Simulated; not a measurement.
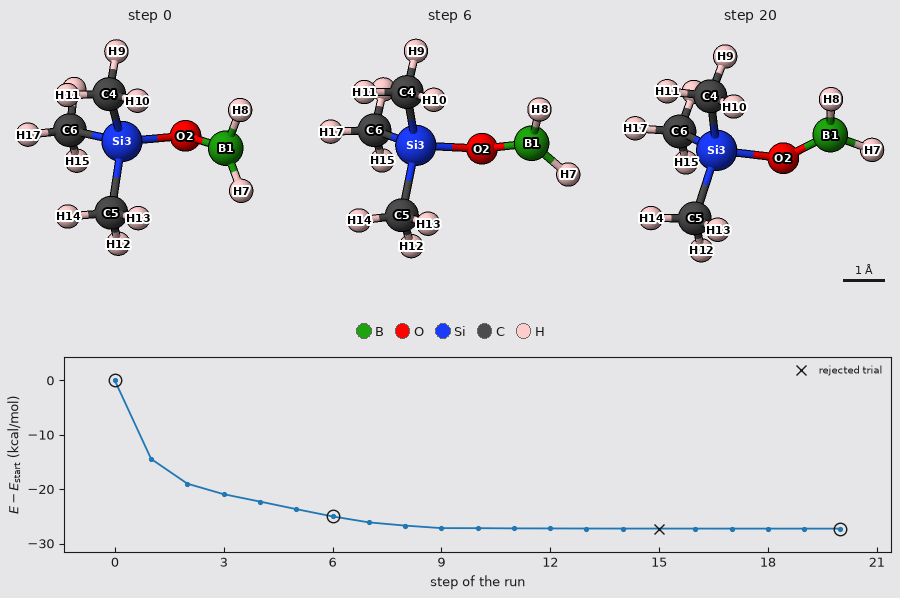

Frames of a relaxation of C$_{3}$H$_{11}$BOSi (coarse preliminary run), marked on the history of the run. Style: ball-and-stick. Shown at a tilt.

The start comes from a force field.

The calculation used RKS PBE-D4/def2-SVP. Settings: force threshold 0.03 eV/Å; at most 200 steps.

Describe the path.

The atom that moves furthest after the best rigid fit is an H atom (1.63 Å). By element the largest moves are H 1.63 Å, O 0.69 Å, B 0.47 Å, C 0.46 Å, Si 0.32 Å. Among the contacts that change: B–O 1.502 → 1.350 Å, B–H 1.134 → 1.222 Å, C–H 1.167 → 1.109 Å, C–H 1.063 → 1.109 Å. Bond angles that change, for instance: B–O–Si 107.5° → 134.1°, H–C–H 116.0° → 107.9°, Si–C–H 103.4° → 111.5°. Among other motions, groups turn about B–O by about 90°, O–Si by about 60°. Over 19 accepted moves (20 points after the start) the energy falls by 27.3 kcal/mol. Largest force component: 3.4 eV/Å at the start, 0.014 eV/Å at the end. The line search rejected the trial step at point 15 of the run, counted from 0. The forces were under the threshold at step 13 (counted from 0), but the run went on from there. From step 0 to 6: an H atom moves most (1.08 Å), energy −25.0 kcal/mol. From step 6 to 20: an H atom moves most (0.65 Å), energy −2.25 kcal/mol.

Run time: the run behind this (17 atoms in its input) needed 44 s (wall time) on 4 threads of Arm Neoverse V2. Command: `dft run in.yaml --threads 4 --pin off --events-out ev --progress --plain --max-ram 11315MiB`. The host was shared, and the program was a development build.
